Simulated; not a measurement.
# GaN/AlN: band offsets and transmission through a thin layer, part 5 of 6

Aim: the band alignment of GaN/AlN and what a thin layer of the second crystal passes. The lead is GaN zinc blende(111) and the layer set into it AlN zinc blende(111), on a common net of side 3.217 Å (+0.0 % and +3.4 % against typed lattice constants near PBE's). Layer spacings come from each crystal relaxed along the normal on that net, and the joins take bond lengths estimated from both crystals. The first steps treat the bulk crystals alone. A measured valence offset exists (0.60 eV, GaN higher) and is compared at the end.

PBE DFT, plane waves, PAW files (the session's first sound run).

So far. Step 10 (Transmission through the layer, stack GaN 14 / AlN 10 …): At the listed wavevectors the lead's channels close after -0.00 eV and open again at +1.62 eV (grid energies). At +1.82 eV, 0.2 eV over the upper of these grid energies, the mean transmission is 0.025, and at -0.20 eV it is 0.049. In the worse lead the potential repeats within 33 meV, which the program flags as too much for a lead, so a field runs through the lead, as a polar stacking gives, or the lead is short.

**14. Relaxing the interfaces**

This step: PBE DFT, plane waves, PAW files.

The stack is relaxed at a fixed cell, since the spacings at the joins were only estimated. The total length stays as laid. The atoms in the middle of the lead are held.

input.yaml

```yaml
crystal:
  lattice:
    - [3.217, 0.0, 0.0]
    - [-1.6085, 2.786003724, 0.0]
    - [0.0, 0.0, 30.9516998795]
  atoms:
    - { symbol: "N", position: [0.0, 0.0, 0.0] }
    - { symbol: Ga, position: [0.3333333333, 0.6666666667, 0.0211991616] }
    - { symbol: "N", position: [0.3333333333, 0.6666666667, 0.0848438888] }
    - { symbol: Ga, position: [0.6666666667, 0.3333333333, 0.1060430504] }
    - { symbol: "N", position: [0.6666666667, 0.3333333333, 0.1696877776] }
    - { symbol: Ga, position: [0.0, 0.0, 0.1908869392] }
    - { symbol: "N", position: [0.0, 0.0, 0.2545316665] }
    - { symbol: Ga, position: [0.3333333333, 0.6666666667, 0.2757308281] }
    - { symbol: "N", position: [0.3333333333, 0.6666666667, 0.3393755553] }
    - { symbol: Ga, position: [0.6666666667, 0.3333333333, 0.3605747169] }
    - { symbol: "N", position: [0.6666666667, 0.3333333333, 0.4242194441] }
    - { symbol: Ga, position: [0.0, 0.0, 0.4454186057] }
    - { symbol: "N", position: [0.0, 0.0, 0.5090633329] }
    - { symbol: Ga, position: [0.3333333333, 0.6666666667, 0.5302624945] }
    - { symbol: "N", position: [0.3333333333, 0.6666666667, 0.5931254468] }
    - { symbol: Al, position: [0.6666666667, 0.3333333333, 0.6125859091] }
    - { symbol: "N", position: [0.6666666667, 0.3333333333, 0.6743440025] }
    - { symbol: Al, position: [0.0, 0.0, 0.6938044648] }
    - { symbol: "N", position: [0.0, 0.0, 0.7555625581] }
    - { symbol: Al, position: [0.3333333333, 0.6666666667, 0.7750230204] }
    - { symbol: "N", position: [0.3333333333, 0.6666666667, 0.8367811138] }
    - { symbol: Al, position: [0.6666666667, 0.3333333333, 0.8562415761] }
    - { symbol: "N", position: [0.6666666667, 0.3333333333, 0.9179996694] }
    - { symbol: Al, position: [0.0, 0.0, 0.9374601317] }
kpoints:
  mp_grid: { grid: [12, 12, 1] }
scf:
  occupations: { method: fixed }
  max_iter: 120
hamiltonian:
  xc: pbe
output:
  eigenvalues: false
  forces: true
relax:
  f_tol: 0.03
  max_steps: 40
  constraints: [{ sites: [2, 3, 4, 5, 6, 7, 8, 9, 10, 11] }]
```

On the command line:

```
$ dft run input.yaml --threads 4 --pin off --max-ram 16384MiB --backend cpu --events-out ev --progress --plain --runs-dir out
```

Numbers of over 12 decimals in the logs are rounded to 6 here.

The log of the run:

```text
settings of this run that can trade accuracy for cost: output.eigenvalues: false. Do not mix this run's numbers with those of runs without the same settings; the input reference describes each key
[...]
Crystal: 24 atoms, lattice volume = 277.407 Å³
Basis set: ecut = 420 eV, 5527 PW (Γ), exchange–correlation on 48×48×432 points (8 copies of the dense FFT grid, shifted against one another)
Bands: 107, of which v1, the nominal top of the filled ones, is band 83 counted from 1 (82 counted from 0)
Symmetry: 6 space group operations
[...]
k-points: 19 of 144 (time reversal used)
[...]
SCF iter   1: F=—  HF=-33796.075583 eV  |F-HF|=—  |Δ(HF+E_count)|=         —  Δρ=9.19e-4  dr2=2.46e-2  ethr=1.77e-3  ⟨swp⟩=4.8  Hψ=6597  notcnv=0  defer=402
[...]
SCF iter   6: F=-33796.072602 eV  HF=-33796.072602 eV  |F-HF|=1.97e-7  |Δ(HF+E_count)|=   1.14e-6  Δρ=1.87e-5  dr2=6.72e-7  ethr=4.29e-9  ⟨swp⟩=2.0  Hψ=6399  notcnv=0
SCF 1 converged in 6 iterations: F = -33796.072602 eV  dr2 = 6.72e-7
[...]
relax step   1: F+E_penalty+E_count = -33796.07260247 eV  Δ(F+E_penalty+E_count) = +0.000e0 eV  max|allowed force component| = 5.940e-1 eV/Å  Δτ_max = 0.0000 Å  (6 SCF iters, dr2 threshold 2.25e-5 eV, accepted)
[...]
SCF iter   4: F=-33796.086911 eV  HF=-33796.086919 eV  |F-HF|=8.29e-6  |Δ(HF+E_count)|=   3.91e-5  Δρ=7.25e-5  dr2=1.61e-5  ethr=1.33e-8  ⟨swp⟩=2.8  Hψ=7026  notcnv=0
SCF 2 converged in 4 iterations: F = -33796.086911 eV  dr2 = 1.61e-5
relax step   2: F+E_penalty+E_count = -33796.08691077 eV  Δ(F+E_penalty+E_count) = -1.431e-2 eV  max|allowed force component| = 2.790e-1 eV/Å  Δτ_max = 0.0227 Å  (4 SCF iters, dr2 threshold 2.21e-5 eV, accepted)
SCF iter   1: F=—  HF=-33796.092687 eV  |F-HF|=—  |Δ(HF+E_count)|=         —  Δρ=1.38e-3  dr2=5.90e-3  ethr=3.34e-5  ⟨swp⟩=3.5  Hψ=3920  notcnv=0  defer=342
[...]
SCF iter   5: F=-33796.091610 eV  HF=-33796.091611 eV  |F-HF|=1.63e-6  |Δ(HF+E_count)|=   2.12e-7  Δρ=2.57e-5  dr2=1.48e-6  ethr=2.93e-9  ⟨swp⟩=4.1  Hψ=6654  notcnv=0
SCF 3 converged in 5 iterations: F = -33796.091610 eV  dr2 = 1.48e-6
[...]
relax step   3: F+E_penalty+E_count = -33796.09160979 eV  Δ(F+E_penalty+E_count) = -4.699e-3 eV  max|allowed force component| = 2.553e-2 eV/Å  Δτ_max = 0.0182 Å  (5 SCF iters, dr2 threshold 4.87e-6 eV, accepted)
[...]
SCF iter   4: F=-33796.091611 eV  HF=-33796.091611 eV  |F-HF|=2.47e-8  |Δ(HF+E_count)|=   6.09e-8  Δρ=4.33e-6  dr2=5.31e-8  ethr=6.02e-11  ⟨swp⟩=3.8  Hψ=5403  notcnv=0
SCF 4 converged in 4 iterations: F = -33796.091611 eV  dr2 = 5.31e-8
relax step   4: F+E_penalty+E_count = -33796.09161102 eV  Δ(F+E_penalty+E_count) = -1.222e-6 eV  max|allowed force component| = 2.583e-2 eV/Å  Δτ_max = 0.0000 Å  (4 SCF iters, accepted)
SCF converged after 4 iterations
Free energy (F): -33796.091611 eV
[...]
Internal energy: -33796.091611 eV  (E = F + TS)
E sigma→0 (E₀):  -33796.091611 eV
Fermi energy:    8.269098 eV
[...]
--- Forces (eV/Å), atoms counted from 1 ---
  atom   1  N     -0.00000000     0.00000000     0.00771966
  atom   2  Ga     0.00000000    -0.00000000     0.00209716
  atom   3  N     -0.00000000     0.00000000     0.02245908
  atom   4  Ga     0.00000000    -0.00000000    -0.02992692
  atom   5  N     -0.00000000     0.00000000     0.02378211
  atom   6  Ga     0.00000000    -0.00000000    -0.02500924
  atom   7  N     -0.00000000     0.00000000     0.02561436
  atom   8  Ga     0.00000000    -0.00000000    -0.02583503
  atom   9  N     -0.00000000     0.00000000     0.02609295
  atom  10  Ga     0.00000000    -0.00000000    -0.02612737
  atom  11  N     -0.00000000     0.00000000     0.02806205
  atom  12  Ga     0.00000000    -0.00000000    -0.02237854
  atom  13  N     -0.00000000     0.00000000    -0.00266795
  atom  14  Ga     0.00000000    -0.00000000     0.00668392
  atom  15  N     -0.00000000     0.00000000     0.01431707
  atom  16  Al     0.00000000    -0.00000000    -0.00683683
  atom  17  N     -0.00000000     0.00000000    -0.00175585
  atom  18  Al     0.00000000    -0.00000000    -0.00401816
  atom  19  N     -0.00000000     0.00000000    -0.00843402
  atom  20  Al     0.00000000    -0.00000000     0.00631050
  atom  21  N     -0.00000000     0.00000000    -0.00501057
  atom  22  Al     0.00000000    -0.00000000     0.01413611
  atom  23  N     -0.00000000     0.00000000     0.00649593
  atom  24  Al     0.00000000    -0.00000000    -0.02583201
  max |Σ_I F_I| component: 6.16e-5 eV/Å
--- Relaxed structure (4 steps of the walk, 4 accepted, 0 SCFs on fresh bases) ---
  F+E_penalty+E_count = -33796.09161102 eV   max|allowed force component| = 2.583e-2 eV/Å
  atoms:
    - { symbol: N, position: [0, 0, -0.000282259] }
    - { symbol: Ga, position: [0.333333, 0.666667, 0.021241] }
    - { symbol: N, position: [0.333333, 0.666667, 0.0848438888] }
    - { symbol: Ga, position: [0.666667, 0.333333, 0.1060430504] }
    - { symbol: N, position: [0.666667, 0.333333, 0.1696877776] }
    - { symbol: Ga, position: [0.0, 0.0, 0.1908869392] }
    - { symbol: N, position: [0.0, 0.0, 0.2545316665] }
    - { symbol: Ga, position: [0.333333, 0.666667, 0.2757308281] }
    - { symbol: N, position: [0.333333, 0.666667, 0.3393755553] }
    - { symbol: Ga, position: [0.666667, 0.333333, 0.360575] }
    - { symbol: N, position: [0.666667, 0.333333, 0.424219] }
    - { symbol: Ga, position: [0.0, 0.0, 0.4454186057] }
    - { symbol: N, position: [0, 0, 0.509068] }
    - { symbol: Ga, position: [0.333333, 0.666667, 0.530382] }
    - { symbol: N, position: [0.333333, 0.666667, 0.594449] }
    - { symbol: Al, position: [0.666667, 0.333333, 0.613486] }
    - { symbol: N, position: [0.666667, 0.333333, 0.675224] }
    - { symbol: Al, position: [0, 0.0, 0.694782] }
    - { symbol: N, position: [0, 0, 0.756480] }
    - { symbol: Al, position: [0.333333, 0.666667, 0.776011] }
    - { symbol: N, position: [0.333333, 0.666667, 0.837700] }
    - { symbol: Al, position: [0.666667, 0.333333, 0.857241] }
    - { symbol: N, position: [0.666667, 0.333333, 0.918957] }
    - { symbol: Al, position: [0, 0, 0.938366] }
[...]
```

The job ended after 20 s (4 threads of AMD EPYC 9R14 (Zen 4), shared host; peak memory 1.1 GiB).

Relaxation path:

```tsv
step	energy less that of the first step (eV)	largest force component (eV/Å)
1	0.0000	0.5940
2	-0.0143	0.2790
3	-0.0190	0.0255
4	-0.0190	0.0258
```

Forces are held to the 6 operations that the run works with; a distortion that breaks them can't arise in this run.

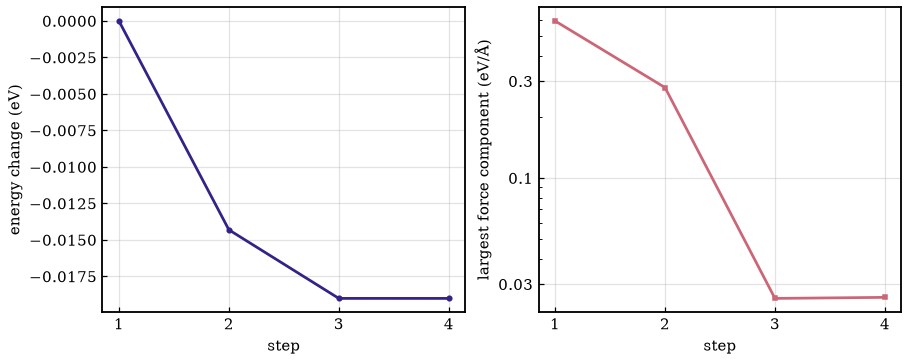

Energy and largest force along the relaxation.

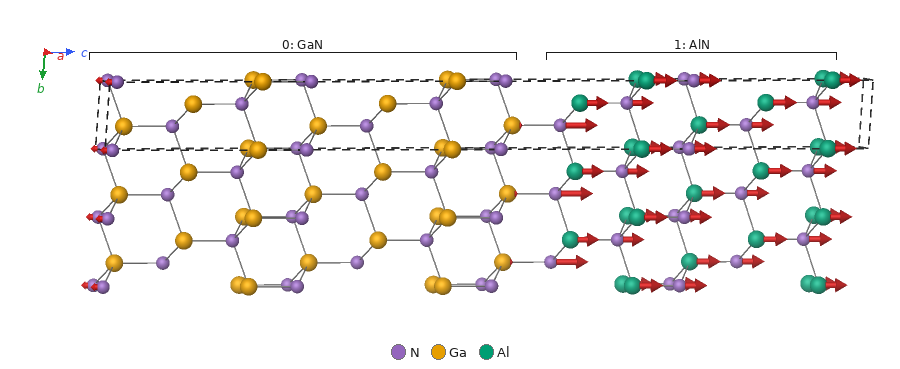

Displacements in the relaxation, exaggerated; the longest in the cell stands for 0.04 Å. Bonds to atoms that aren't drawn are left out. 1×3×1 cells are drawn. Some periodic images of atoms are drawn too.

The atoms that moved most (Å):

```tsv
atom	dx	dy	dz	length
N15	0.000	0.000	0.041	0.041
Al22	0.000	0.000	0.031	0.031
Al20	0.000	0.000	0.031	0.031
Al18	0.000	0.000	0.030	0.030
N23	0.000	0.000	0.030	0.030
N21	0.000	0.000	0.028	0.028
N19	0.000	0.000	0.028	0.028
Al24	0.000	0.000	0.028	0.028
```

Final coordinates:

```xyz
24
Lattice="3.2170 0.0000 0.0000 -1.6085 2.7860 0.0000 0.0000 0.0000 30.9517" Properties=species:S:1:pos:R:3 pbc="T T T"
N     0.0000    0.0000   -0.0087
Ga    0.0000    1.8573    0.6574
N     0.0000    1.8573    2.6261
Ga    1.6085    0.9287    3.2822
N     1.6085    0.9287    5.2521
Ga    0.0000    0.0000    5.9083
N     0.0000    0.0000    7.8782
Ga    0.0000    1.8573    8.5343
N     0.0000    1.8573   10.5043
Ga    1.6085    0.9287   11.1604
N     1.6085    0.9287   13.1303
Ga    0.0000    0.0000   13.7865
N     0.0000    0.0000   15.7565
Ga    0.0000    1.8573   16.4162
N     0.0000    1.8573   18.3992
Al    1.6085    0.9287   18.9884
N     1.6085    0.9287   20.8993
Al    0.0000    0.0000   21.5047
N     0.0000    0.0000   23.4143
Al    0.0000    1.8573   24.0188
N     0.0000    1.8573   25.9282
Al    1.6085    0.9287   26.5331
N     1.6085    0.9287   28.4433
Al    0.0000    0.0000   29.0440
```

This step gave:

- free energy: -33796.0916 eV
- Fermi energy: 8.269 eV

The largest force component on a free atom ends at 0.026 eV/Å.

**15. T(E) with relaxed joins, stack GaN 14 / AlN 10, barrier thickness 12.59 Å**

This step: PBE DFT, plane waves, PAW files; ballistic transmission by layer matching, the first crystal as both leads.

T(E) again on the relaxed positions.

input.yaml

```yaml
crystal:
  lattice:
    - [3.217, 0.0, 0.0]
    - [-1.6085, 2.786003724, 0.0]
    - [0.0, 0.0, 30.9516998795]
  atoms:
    - { symbol: "N", position: [0.0, 0.0, -0.0002822585] }
    - { symbol: Ga, position: [0.3333333333, 0.6666666667, 0.0212408178] }
    - { symbol: "N", position: [0.3333333333, 0.6666666667, 0.0848438888] }
    - { symbol: Ga, position: [0.6666666667, 0.3333333333, 0.1060430504] }
    - { symbol: "N", position: [0.6666666667, 0.3333333333, 0.1696877776] }
    - { symbol: Ga, position: [0.0, 0.0, 0.1908869392] }
    - { symbol: "N", position: [0.0, 0.0, 0.2545316665] }
    - { symbol: Ga, position: [0.3333333333, 0.6666666667, 0.2757308281] }
    - { symbol: "N", position: [0.3333333333, 0.6666666667, 0.3393755553] }
    - { symbol: Ga, position: [0.6666666667, 0.3333333333, 0.3605747169] }
    - { symbol: "N", position: [0.6666666667, 0.3333333333, 0.4242194441] }
    - { symbol: Ga, position: [0.0, 0.0, 0.4454186057] }
    - { symbol: "N", position: [0.0, 0.0, 0.5090676928] }
    - { symbol: Ga, position: [0.3333333333, 0.6666666667, 0.5303818543] }
    - { symbol: "N", position: [0.3333333333, 0.6666666667, 0.5944486819] }
    - { symbol: Al, position: [0.6666666667, 0.3333333333, 0.6134859336] }
    - { symbol: "N", position: [0.6666666667, 0.3333333333, 0.6752243354] }
    - { symbol: Al, position: [0.0, 0.0, 0.6947823609] }
    - { symbol: "N", position: [0.0, 0.0, 0.7564799429] }
    - { symbol: Al, position: [0.3333333333, 0.6666666667, 0.7760105858] }
    - { symbol: "N", position: [0.3333333333, 0.6666666667, 0.8377000672] }
    - { symbol: Al, position: [0.6666666667, 0.3333333333, 0.8572414197] }
    - { symbol: "N", position: [0.6666666667, 0.3333333333, 0.9189572165] }
    - { symbol: Al, position: [0.0, 0.0, 0.9383663918] }
kpoints:
  mp_grid: { grid: [12, 12, 1] }
scf:
  occupations: { method: fixed }
  max_iter: 120
hamiltonian:
  xc: pbe
output:
  eigenvalues: true
  transmission:
    leads: [[6, 8]]
    kpoints: [[0.0, 0.0]]
    e_range: [-1.5, 3.5]
    de: 0.06
  write_potential: true
  write_density: true
  volumetric_format: npy
checkpoint:
  write: relaxed.run
  compress: false
  write_wavefunctions: false
```

The log of the run:

```text
[...]
Crystal: 24 atoms, lattice volume = 277.407 Å³
Basis set: ecut = 420 eV, 5527 PW (Γ)
Bands: 107, of which v1, the nominal top of the filled ones, is band 83 counted from 1 (82 counted from 0)
Symmetry: 6 space group operations
[...]
k-points: 19 of 144 (time reversal used)
[...]
SCF iter   1: F=—  HF=-33796.092330 eV  |F-HF|=—  |Δ(HF+E_count)|=         —  Δρ=8.95e-4  dr2=1.23e-2  ethr=1.77e-3  ⟨swp⟩=4.8  Hψ=6688  notcnv=0  defer=399
[...]
SCF iter   7: F=-33796.091445 eV  HF=-33796.091445 eV  |F-HF|=3.96e-8  |Δ(HF+E_count)|=   3.68e-7  Δρ=5.73e-6  dr2=8.22e-8  ethr=6.02e-11  ⟨swp⟩=16.2  Hψ=11132  notcnv=0
SCF 1 converged in 7 iterations: F = -33796.091445 eV  dr2 = 8.22e-8
[...]
transmission: 8 of 44 steps passed
transmission: 12 of 44 steps passed
[...]
transmission: 44 of 44 steps passed
SCF converged after 7 iterations
Free energy (F): -33796.091445 eV
[...]
Internal energy: -33796.091445 eV  (E = F + TS)
E sigma→0 (E₀):  -33796.091445 eV
Fermi energy:    8.269131 eV
[...]
--- Band table (eV; the first three rows and the last of 19) ---
  k-point 0: bands = [... 79 lower, 8.1446, 8.1446, 8.2691, 8.2691, 10.0832, 10.7216, 11.1143, 11.7996, ... 20 higher]
  k-point 1: bands = [... 79 lower, 7.9181, 8.0778, 8.1073, 8.2088, 10.6371, 11.1241, 11.5119, 12.1148, ... 20 higher]
  k-point 2: bands = [... 79 lower, 7.7050, 7.8902, 7.9533, 8.0348, 11.5197, 11.8628, 12.2651, 12.7388, ... 20 higher]
  k-point 18: bands = [... 79 lower, 6.3859, 6.5800, 6.6080, 6.6336, 13.5823, 13.5924, 13.6604, 13.7937, ... 20 higher]
--- Transmission ---
  basis      : 85 plane waves across, 44 finite elements along
  points     : 1, as listed
[...]
channels       : 0.000000e0 a spin
[...]
slowest decay  : 0.1143 /Å at (0.0000, 0.0000)
  junction   : crystal 0 to crystal 0, 9.19 to 37.52 Å
    transmission   : 0.000000e0 a spin
[...]
```

Run time: 12 s. Hardware: 4 threads; peak memory 1.2 GiB.

Numbers from this step:

```
free energy                      : -33796.0914 eV
gap on the k-mesh                : 1.814 eV
potential step in the lower lead : 27.8 meV
```

One spin. The transmission, mean over the listed wavevectors by energy, zero at the highest filled level on the SCF mesh:

```tsv
energy (eV)	transmission, mean over the listed wavevectors
-1.5000	0.943
-1.3200	0.998
-1.2600	0.998
-1.0200	0.831
-0.7800	0.523
-0.4800	0.243
-0.2400	0.120
0.0000	0.0183
0.2400	0
0.4800	0
0.7200	0
1.0200	0
1.2600	0
1.5000	0
1.7400	0.0102
1.9800	0.0237
2.2200	0.0447
2.5200	0.103
2.7600	0.220
3.0000	0.477
3.2400	0.853
```

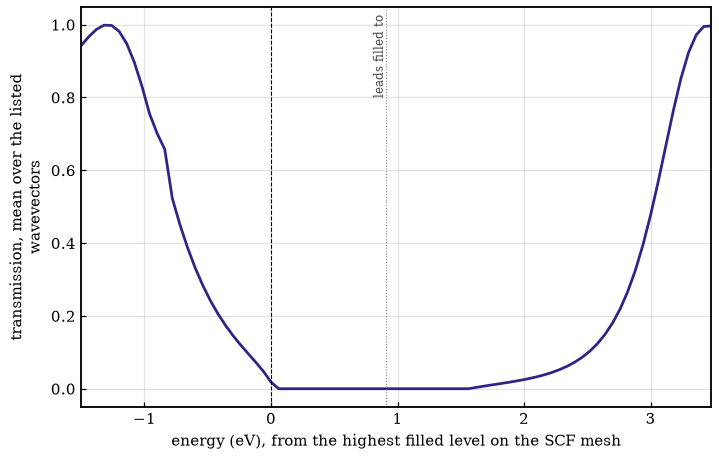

Transmission, mean over the listed wavevectors against energy.

At the listed wavevectors the lead's channels close after -0.00 eV and open again at +1.62 eV (grid energies). At +1.82 eV, 0.2 eV over the upper of these grid energies, the mean transmission is 0.014, and at -0.20 eV it is 0.10. In the worse lead the potential repeats within 28 meV, which the program flags as too much for a lead, so a field runs through the lead, as a polar stacking gives, or the lead is short.

(Part 5 of 6 ends here.)

[Logs are printed without paths, hosts, clocks, repeated set-up lines and the standing remarks that a program may print on its own settings, such as how far it seeks lower states.]

[Hosts, paths, dates, database ids (printed as entryN), source tags and the programs' standing remarks are cut or masked in the printed files.]
